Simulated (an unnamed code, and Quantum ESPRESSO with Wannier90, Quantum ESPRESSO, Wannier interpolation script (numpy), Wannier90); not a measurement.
## 2H PtSe2 monolayer in the unnamed code and in Quantum ESPRESSO with Wannier90

The same cell of 2H PtSe2 monolayer goes through two programs. Which numbers are robust?

Program: unnamed code, and Quantum ESPRESSO with Wannier90. Level of theory: PBE, plane waves, spinors with spin–orbit coupling; Wannier interpolation. Results are calculated unless marked as measured.

**1. The starting structure**

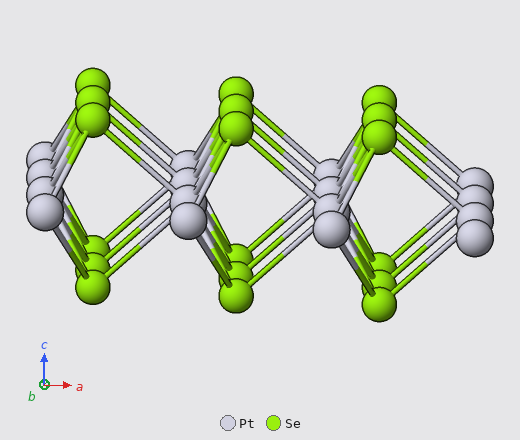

The cell as given, nearly edge on (platinum light grey, selenium green). 3×3×1 cells are drawn. Bonds to atoms that aren't drawn are left out. Some periodic images of atoms are drawn too.

The cell holds 3 atoms: 1 Pt and 2 Se. Its edges and angles: a = 3.261 Å, b = 3.261 Å, c = 16.320 Å, α = 90.0°, β = 90.0°, γ = 120.0°. own sheet built from covalent radii, 13 A of vacuum; start for a relaxation. Vacuum lies along c.

 

**2. Coarse relaxation**

The built sheet is only a guess, so atoms and in-plane cell are relaxed first, cheaply: no spin–orbit coupling and a coarse mesh. The height of the cell is held.

Input file input.yaml:

```yaml
crystal:
  lattice:
    - [3.26144, 0.0, 0.0]
    - [-1.63072, 2.82449, 0.0]
    - [0.0, 0.0, 16.32]
  atoms:
    - { symbol: Pt, position: [0.0, 0.0, 0.5] }
    - { symbol: Se, position: [0.33333333, 0.66666667, 0.60158297] }
    - { symbol: Se, position: [0.33333333, 0.66666667, 0.39841703] }
kpoints:
  mp_grid: { grid: [6, 6, 1] }
scf:
  occupations: { method: fermi_dirac, width: 0.05 }
  max_iter: 100
hamiltonian:
  xc: pbe
relax:
  adjacent_minimum: "off"
  f_tol: 0.05
  max_steps: 40
  cell: { fix: [c, alpha, beta] }
```

Started as:

```console
> dft run input.yaml --threads 4 --pin off --max-ram 10240MiB --backend cpu --events-out ev --progress --plain --runs-dir out
```

Numbers of over 12 decimals in the logs are rounded to 6 here.

Log:

```text
Engine: dft, x86_64-unknown-linux-gnu
Pseudopotentials: kind: paw
Pseudopotential: Pt, paw, valence charge 18, recommended cutoff 420 eV (normal), Pt.paw
Pseudopotential: Se, paw, valence charge 16, recommended cutoff 420 eV (normal), Se.paw
Functional definition: PBE
  parameter kappa = 0.804
  parameter beta = 0.066725
  exchange = pbe_x(kappa = kappa, mu = beta*pi^2/3)
[...]
F+E_penalty+E_count = -23461.01128486 eV   max|allowed force component| = 4.505e-3 eV/Å   (the final SCF, on the basis selected at the relaxed cell)
  cell:  # Å, volume = 185.2839 Å³
    - [3.620708, 0.0, 0]
    - [-1.810354, 3.135625, 0]
    - [0, 0, 16.32]
  atoms:
    - { symbol: Pt, position: [3.7007434429898756e-17, 3.2895496857430816e-17, 0.5] }
    - { symbol: Se, position: [0.333333, 0.666667, 0.591040] }
    - { symbol: Se, position: [0.333333, 0.666667, 0.408960] }
[key lines of the parts left out:]
SCF converged after 7 iterations
Free energy (F): -23461.011285 eV
Fermi energy:    1.051066 eV
P = ⅓ Tr σ = 0.0221 GPa (0.221 kbar)
```

It took 4.2 s on 4 threads of Intel Xeon Platinum 8488C (Sapphire Rapids), shared host; peak memory 0.54 GiB; 14 s of CPU time.

Step by step:

| step | energy less that of the first step (eV) | largest force component (eV/Å) | pressure (GPa) | volume (Å³) |
| --- | --- | --- | --- | --- |
| 1 | 0.0000 | 0.7826 | 5.07 | 150.34 |
| 2 | -0.3244 | 0.5724 | 0.10 | 165.65 |
| 3 | -0.4897 | 0.1607 | -0.13 | 181.41 |
| 4 | -0.4948 | 0.0126 | 0.00 | 184.64 |
| 5* | -0.5021 | 0.0111 | 0.08 | 184.64 |
| 6 | -0.5022 | 0.0045 | 0.02 | 185.28 |
| 7* | -0.5023 | 0.0045 | 0.02 | 185.28 |

Relaxation steps marked * repeat the geometry before them on a plane-wave basis chosen anew for their cell, so energy and pressure can jump there.

Forces are held to the 12 operations that the run works with; a distortion that breaks them can't arise in this run.

| cell as run | before | after | change |
| --- | --- | --- | --- |
| a (Å) | 3.261 | 3.621 | +11.0 % |
| b (Å) | 3.261 | 3.621 | +11.0 % |

The atoms that moved most (Å, along periodic axes as changes of fractional coordinates times the final cell, across vacuum about the mean position):

| atom | dx | dy | dz | length |
| --- | --- | --- | --- | --- |
| Se2 | 0.000 | 0.000 | -0.172 | 0.172 |
| Se3 | 0.000 | 0.000 | 0.172 | 0.172 |

The relaxed structure:

```cif
data_structure
_symmetry_space_group_name_H-M 'P 1'
_symmetry_Int_Tables_number 1
_cell_length_a 3.6207
_cell_length_b 3.6207
_cell_length_c 16.3200
_cell_angle_alpha 90.000
_cell_angle_beta 90.000
_cell_angle_gamma 120.000
_cell_volume 185.28
loop_
_atom_site_label
_atom_site_type_symbol
_atom_site_fract_x
_atom_site_fract_y
_atom_site_fract_z
_atom_site_occupancy
Pt1 Pt 0.00000 0.00000 0.50000 1
Se2 Se 0.33333 0.66667 0.59104 1
Se3 Se 0.33333 0.66667 0.40896 1
```

**3. Relaxation**

A finer mesh and a tighter force limit finish the relaxation; a new start also renews the basis for the changed cell.

Input file input.yaml:

```yaml
crystal:
  lattice:
    - [3.6207080262, 0.0, 0.0]
    - [-1.8103540131, 3.1356251304, 0.0]
    - [0.0, 0.0, 16.32]
  atoms:
    - { symbol: Pt, position: [0.0, 0.0, 0.5] }
    - { symbol: Se, position: [0.3333333333, 0.6666666667, 0.5910400283] }
    - { symbol: Se, position: [0.3333333333, 0.6666666667, 0.4089599717] }
kpoints:
  mp_grid: { grid: [8, 8, 1] }
scf:
  occupations: { method: fermi_dirac, width: 0.05 }
  max_iter: 100
hamiltonian:
  xc: pbe
relax:
  adjacent_minimum: "off"
  f_tol: 0.01
  max_steps: 60
  cell: { fix: [c, alpha, beta] }
```

Log:

```text
[...]
Crystal: 3 atoms, lattice volume = 185.284 Å³
Basis set: ecut = 420 eV, 3583 PW (Γ), exchange–correlation on 50×50×240 points (8 copies of the dense FFT grid, shifted against one another)
Bands: 30, of which v1, the nominal top of the filled ones, is band 25 counted from 1 (24 counted from 0)
Symmetry: 12 space group operations
[...]
k-points: 10 of 64 (time reversal used)
[...]
P = ⅓ Tr σ = -0.0148 GPa (-0.148 kbar)
--- Relaxed structure (3 steps of the walk, 3 accepted, 1 SCFs on fresh bases) ---
[...]
cell:  # Å, volume = 188.5066 Å³
    - [3.652060, 1.7403799220720933e-18, 0]
    - [-1.826030, 3.162777, 0]
    - [0, 0, 16.32]
  atoms:
    - { symbol: Pt, position: [0, -2.878355989888598e-17, 0.5] }
    - { symbol: Se, position: [0.333333, 0.666667, 0.589530] }
    - { symbol: Se, position: [0.333333, 0.666667, 0.410470] }
[key lines of the parts left out:]
SCF converged after 7 iterations
Free energy (F): -23460.996321 eV
Fermi energy:    1.116749 eV
```

It took 3.3 s on 4 threads; peak memory 0.55 GiB.

Step by step:

| step | energy less that of the first step (eV) | largest force component (eV/Å) | pressure (GPa) | volume (Å³) |
| --- | --- | --- | --- | --- |
| 1 | 0.0000 | 0.0698 | 0.06 | 185.28 |
| 2 | -0.0030 | 0.0298 | 0.11 | 187.72 |
| 3 | -0.0032 | 0.0053 | -0.01 | 188.51 |
| 4* | -0.0034 | 0.0053 | -0.01 | 188.51 |

Relaxation steps marked * repeat the geometry before them on a plane-wave basis chosen anew for their cell, so energy and pressure can jump there.

Forces are held to the 12 operations that the run works with; a distortion that breaks them can't arise in this run.

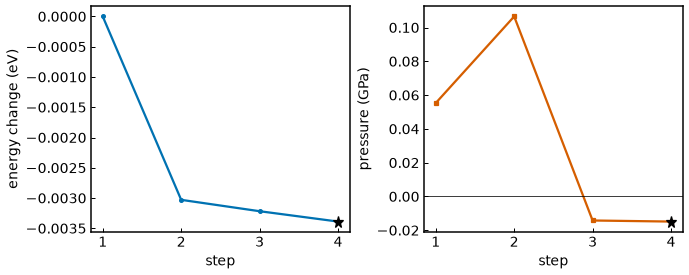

Energy and pressure along the relaxation. Stars mark steps on a basis chosen anew.

| cell as run | before | after | change |
| --- | --- | --- | --- |
| a (Å) | 3.621 | 3.652 | +0.9 % |
| b (Å) | 3.621 | 3.652 | +0.9 % |

The atoms that moved most (Å, along periodic axes as changes of fractional coordinates times the final cell, across vacuum about the mean position):

| atom | dx | dy | dz | length |
| --- | --- | --- | --- | --- |
| Se2 | 0.000 | 0.000 | -0.025 | 0.025 |
| Se3 | 0.000 | 0.000 | 0.025 | 0.025 |

Final coordinates:

```xyz
3
Lattice="3.6521 0.0000 0.0000 -1.8260 3.1628 0.0000 0.0000 0.0000 16.3200" Properties=species:S:1:pos:R:3
Pt    0.0000    0.0000    8.1600
Se    0.0000    2.1085    9.6211
Se    0.0000    2.1085    6.6989
```

**4. The state with spin–orbit coupling, the unnamed code**

Without spin–orbit coupling the spin Hall conductivity of a non-magnetic crystal vanishes, so the run uses two-component states. It also sets the energy scale for the windows of the Wannier step. A path through the zone is solved too, as a test for the model.

Input file input.yaml:

```yaml
crystal:
  lattice:
    - [3.6520599237, 0.0, 0.0]
    - [-1.8260299618, 3.1627766701, 0.0]
    - [0.0, 0.0, 16.32]
  atoms:
    - { symbol: Pt, position: [0.0, 0.0, 0.5] }
    - { symbol: Se, position: [0.3333333333, 0.6666666667, 0.5895296898] }
    - { symbol: Se, position: [0.3333333333, 0.6666666667, 0.4104703102] }
kpoints:
  mp_grid: { grid: [7, 7, 1] }
  band_path:
    path:
      - [0.0, 0.0, 0.0]
      - [0.5, 0.0, 0.0]
      - [0.3333333333, 0.3333333333, 0.0]
      - [0.0, 0.0, 0.0]
    npoints: 15
scf:
  occupations: { method: fermi_dirac, width: 0.05 }
  n_extra_bands: 8
  max_iter: 120
hamiltonian:
  xc: pbe
magnetization:
  noncollinear: true
  spin_orbit: true
output:
  write_bands: true
  eigenvalues: true
checkpoint:
  write: ck
```

Log:

```text
[...]
non-collinear run that drives no moment, with spin-orbit: no starting moment large enough to seed its density (crystal.atoms[].spin), no starting occupations that ask for one, no magnetisation constraint and no magnetic field, so the semilocal B_xc is pinned to zero
Crystal: 3 atoms, lattice volume = 188.507 Å³
Basis set: ecut = 420 eV, 3595 PW (Γ)
[...]
k-point 0: bands = [... 46 lower, 1.4407, 1.4407, 1.6828, 1.6828, 1.8946, 1.8946, 1.9868, 1.9868, ... 4 higher]
  k-point 1: bands = [... 46 lower, 0.8797, 0.8797, 1.1525, 1.1525, 1.4525, 1.4525, 1.8784, 1.8784, ... 4 higher]
  k-point 2: bands = [... 46 lower, 0.0798, 0.0798, 0.5671, 0.5671, 1.3198, 1.3198, 2.1897, 2.1897, ... 4 higher]
  k-point 7: bands = [... 46 lower, -1.6698, -1.4254, -0.1677, 0.5251, 1.5257, 1.6293, 2.2407, 2.3268, ... 4 higher]
[key lines of the parts left out:]
SCF converged after 7 iterations
Magnetization: |M| = 0.0000 μB,  M = (+0.0000, +0.0000, +0.0000) μB
Free energy (F): -23495.972642 eV
Fermi energy:    1.131373 eV
```

The job ended after 14 s (4 threads; peak memory 1.2 GiB).

Numbers from this step:

| Item | Value |
| --- | --- |
| Fermi energy | 1.131 eV |

The run, held to time reversal, converged; its Fermi energy lies at 1.13 eV on this program's zero.

**5. Topological invariants**

The run restarts from the converged density, follows the filled states over planes of the zone, and reads parities where the symmetry of the state allows it.

input.yaml, the sections that differ from step 4:

```yaml
kpoints:
  mp_grid: { grid: [7, 7, 1] }
checkpoint:
  read: ck
output:
  topological_invariants: true
# crystal, scf, hamiltonian, magnetization: as in step 4
```

Log:

```text
[...]
Crystal: 3 atoms, lattice volume = 188.507 Å³
Basis set: ecut = 420 eV, 3595 PW (Γ)
Bands: 58, of which v1, the nominal top of the filled ones, is band 50 counted from 1 (49 counted from 0)
Symmetry: 12 space group operations + 12 with time reversal
[...]
k-points: 8 of 49 (time reversal used)
[...]
smallest direct gap kept (no minimum is searched for): 1.84e-5 eV, known to 3.9e-4 eV, at k = (0.1283, 0.0993, 0.0000) in reciprocal vectors
  plane       ν
  k3 = 0      –   in a cell that reaches it, or an image of one, bands 50 and 51 are not found separated: smallest gap kept 1.84e-5 eV, known to 3.9e-4 eV, at k = (0.1283, 0.0993, 0.0000) in reciprocal vectors
[key lines of the parts left out:]
Converged-ψ floor refinement (derivative, response, wavefunction or occupation consumer): ⟨swp⟩=6.2  Hψ=2953  notcnv=0
SCF converged after 3 iterations
Magnetization: |M| = 0.0000 μB,  M = (+0.0000, +0.0000, +0.0000) μB
Free energy (F): -23495.972642 eV
Fermi energy:    1.131584 eV
```

Wall time 21 s (4 threads); peak memory 1.4 GiB; 77 s of CPU time.

Planes of the zone:

| normal | place | result |
| --- | --- | --- |
| b3 | centre | bands touch or are unresolved |

The lowest 50 bands and the next ones touch, or come too close for this mesh to tell, so no index of the whole zone is read.

**6. Overlaps and projections**

Hall sums need up to millions of k-points, far too many to solve directly. Wannier functions carry the Hamiltonian from a coarse mesh to any point. States in the frozen window are kept exactly on the mesh, and the wide outer window gives the s and p orbitals states to project on.

Trial orbitals: Pt 6s, Pt 5d, Se 4s and Se 4p (28 spinor functions). The windows are counted from the Fermi energy of the run before: outer to 10.0 eV above it, frozen to 2.1 eV.

input.yaml, as its differences from that of step 5:

```diff
@@ -23,2 +23,10 @@
 output:
-  topological_invariants: true
+  wannier:
+    kmesh: [4, 4, 1]
+    projections:
+      - { species: Pt, l: s, shell: 6 }
+      - { species: Pt, l: d, shell: 5 }
+      - { species: Se, l: s, shell: 4 }
+      - { species: Se, l: p, shell: 4 }
+    seedname: w
+    disentanglement: { window: [-14.1, 11.13], frozen_window: [-14.1, 3.27] }
```

Log:

```text
[...]
Crystal: 3 atoms, lattice volume = 188.507 Å³
Basis set: ecut = 420 eV, 3595 PW (Γ)
Bands: 58, of which v1, the nominal top of the filled ones, is band 50 counted from 1 (49 counted from 0)
Symmetry: 12 space group operations + 12 with time reversal
[...]
k-points: 8 of 49 (time reversal used)
Projection manifold: j_resolved (fully-relativistic pseudo-atomic orbitals)
[...]
k-point 0: bands = [... 46 lower, 1.4409, 1.4409, 1.6830, 1.6830, 1.8948, 1.8948, 1.9870, 1.9870, ... 4 higher]
  k-point 1: bands = [... 46 lower, 0.8799, 0.8799, 1.1527, 1.1527, 1.4527, 1.4527, 1.8786, 1.8786, ... 4 higher]
  k-point 2: bands = [... 46 lower, 0.0800, 0.0800, 0.5674, 0.5674, 1.3200, 1.3200, 2.1899, 2.1899, ... 4 higher]
  k-point 7: bands = [... 46 lower, -1.6696, -1.4252, -0.1675, 0.5254, 1.5259, 1.6295, 2.2409, 2.3270, ... 4 higher]
[key lines of the parts left out:]
SCF converged after 3 iterations
Magnetization: |M| = 0.0000 μB,  M = (+0.0000, +0.0000, +0.0000) μB
Free energy (F): -23495.972642 eV
Fermi energy:    1.131584 eV
```

Elapsed: 11 s, on 4 threads; peak memory 1.1 GiB.

The run warns that some states missed the solver's threshold; the test on the path below shows whether that reached the model.

The run wrote the overlaps, projections and energies for the next step.

**7. Interpolation on dense meshes**

The spin Berry curvature peaks sharply where spin–orbit coupling splits states near the Fermi energy, so the sum is repeated on finer meshes, and a temperature smooths the occupation step.

A script picks the subspace from the projections, lowers the spread by a short descent, and takes spin and orbital operators from the orthonormalised projections. Pairs of states closer than 0.02 eV are damped in the spin and orbital sums (the key broadening serves the optics alone). Meshes are rounded to multiples of the Wannier mesh, and the results are averaged over the point group, which imposes its zeros and equalities. The tops of the windows are set anew from the energies on the Wannier mesh. The cell holds 16.3 Å along the normal, vacuum included. Logs give S/cm of that cell; tables and results give the sheet's conductance, and components with a current or field along the normal have no meaning.

Input file berry.in:

```
seed = w
model = projections
fermi_energy = 1.13137
temperature = 100
threads = 4
electrons = 22
meshes = 52 52 1  112 112 1  164 164 1
reduce_mesh = true
outer_window = -14.1 10.71
frozen_window = -14.1 3.52
subspace_iterations = 15
spread_steps = 150
start = atomic
broadening = 0.1
plane = -0.5 -0.5 -0.0  1 0 0  0 1 0
plane_points = 61
node_window = 0.2
node_mesh = 14
bands_file = bands.tsv
path = 0 0 0  0.5 -0 -0  0.33333333 0.33333333 -0  0 0 0
check_window = 1.5
```

Started as:

```console
> python berry.py berry.in
```

Log:

```text
Wannier interpolation of Berry-phase quantities

 bands 76, functions 28, k-points 16 (4 4 1), neighbours 8
 states in the outer window: 44 to 46; frozen: 26 to 26
 subspace: Omega_I = 32.5643 A^2 after 15 iterations; least singular value of the projections 4.62e-01; spread descent 150 steps; share on the trial orbitals 0.9919
 total spread 38.4612 A^2
   n      centre (A)                     spread (A^2)
   1    0.0000    0.0273    8.1600     2.7903
   2    0.0009    0.0272    8.1600     2.7935
   3    0.0000   -0.0004    8.1600     1.0476
   4    0.0011   -0.0004    8.1600     1.0468
   5    0.0000   -0.0035    8.1600     1.0347
   6   -0.0006   -0.0035    8.1600     1.0349
[...]
sums are averaged over 24 operations of the point group (12 with time reversal)
 Fermi level of the model for 22 electrons at 100 K: 1.1552 eV (+24 meV from the typed one)

 bands on the path within 1.5 eV of the Fermi level: miss against the run's own, r.m.s. 30.4 meV, largest 104 meV (644 levels)
 model ready after 2 s

 anomalous Hall conductivity at the Fermi level (S/cm)
   mesh            T = 0: yz          zx          xy    |  T: yz          zx          xy       seconds   points summed
   52   52    1          0.0         0.0         0.0  |         0.0         0.0         0.0       1.0      2704
  112  112    1          0.0         0.0         0.0  |         0.0         0.0         0.0       0.5      1280
  164  164    1          0.0         0.0         0.0  |         0.0         0.0         0.0       0.9      2576
 mesh 52 52 1: spin Hall z:xy x:yz y:zx      79.9     -15.6      43.6; orbital     814.7    -240.5     145.4; Nernst   0.000   0.000   0.000
 mesh 112 112 1: spin Hall z:xy x:yz y:zx      62.6     -17.0      44.8; orbital     824.9    -240.4     135.8; Nernst   0.000   0.000   0.000
 mesh 164 164 1: spin Hall z:xy x:yz y:zx      63.3     -17.2      44.9; orbital     824.6    -240.9     134.6; Nernst   0.000   0.000   0.000
 largest part removed by the averaging on the shifted mesh 52 52 1 (noise of model and mesh): ahc 9, shc 88, ohc 35

 at the Fermi level, T = 100 K: states below 22.000, density of states 3.220 /eV a cell
[...]
plasma energies xx yy zz (eV):    2.473    2.473    0.000
[...]
spin Hall conductivity ((hbar/e) S/cm); rows current, columns field
   x         0.0        0.0        0.0
             0.0        0.0      -17.2
             0.0      -44.9        0.0
   y         0.0        0.0       17.2
             0.0        0.0        0.0
            44.9        0.0        0.0
   z         0.0       63.3        0.0
           -63.3        0.0        0.0
             0.0        0.0        0.0
 orbital (atom-centred) Hall conductivity ((hbar/e) S/cm); rows current, columns field
   x         0.0        0.0        0.0
             0.0        0.0     -240.9
             0.0     -134.6        0.0
   y         0.0        0.0      240.9
             0.0        0.0        0.0
           134.6        0.0        0.0
   z         0.0      824.6        0.0
          -824.6        0.0        0.0
             0.0        0.0        0.0
[...]
curvature map on 61 x 61 points: largest |Omega| x y z (A^2)        8.5        9.1      126.3

 touching points of neighbouring bands within 0.2 eV: 3 found (0 s; the search isn't exhaustive)
    k (fractional)              lower band  E-EF (eV)  Chern number
  -0.2500   0.0000   0.0000       23       0.000 line or unresolved
   0.2500  -0.2500   0.0000       23       0.000 line or unresolved
  -0.2500   0.2500   0.0000       23       0.000 line or unresolved

 done after 6 s
```

Wall time 6.6 s (4 threads); peak memory 0.14 GiB.

Counting electrons on the dense mesh moves the Fermi energy by +24 meV from the typed one; the mesh and smearing of the self-consistent run and the miss of the model all enter. All sums of the script use the moved value.

The model follows the run's bands within 1.5 eV of the Fermi energy to 30 meV r.m.s. and 104 meV at worst, inside the 50 and 400 meV that were set as limits.

On the meshes from coarse to fine the spin Hall component z:xy at 100 K reads 0.337, 0.264 and 0.267 (hbar/e) e²/h. The last step changes it by about 1 %.

T = 100 K, mesh [164, 164, 1]. The spin Hall conductivity, z:xy by shift of the Fermi energy, zero at the neutral filling:

| shift of the Fermi energy (eV) | spin Hall conductivity, z:xy ((hbar/e) e²/h) |
| --- | --- |
| -1.4 | 0.479 |
| -1.2 | 0.315 |
| -1.0 | 0.257 |
| -0.8 | 0.263 |
| -0.6 | 0.342 |
| -0.4 | 0.2 |
| -0.2 | 0.637 |
| 0.0 | 0.267 |
| 0.2 | 0.678 |
| 0.4 | 0.904 |
| 0.6 | 1.10 |
| 0.8 | 1.35 |
| 1.0 | 1.68 |
| 1.2 | 0.423 |
| 1.4 | -0.037 |

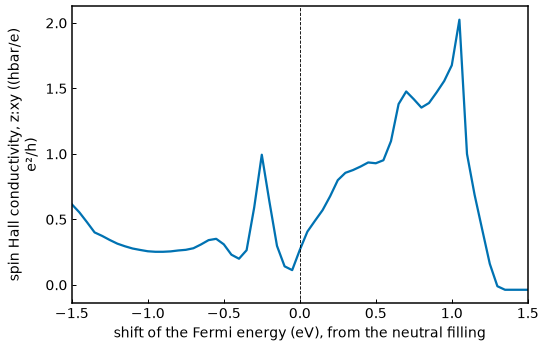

Spin Hall conductivity, z:xy against shift of the Fermi energy.

(Continued in part 2 of 2.)

[Logs and program files are shortened in this print: banners, set-up blocks, solver, clock and traceback lines can be left out without a mark of their own.]

[Logs are printed without paths, hosts, clocks, repeated set-up lines and the standing remarks that a program may print on its own settings, such as how far it seeks lower states.]

[Hosts, paths, dates, database ids (printed as entryN), source tags and the programs' standing remarks are cut or masked in the printed files.]

[Where a cell is said to come from a database of computed structures, the database is the Materials Project.]

[Lattice constants of own cells that a recipe calls measured were typed without a cited source.]

[This study's Quantum ESPRESSO runs used version 7.5.]
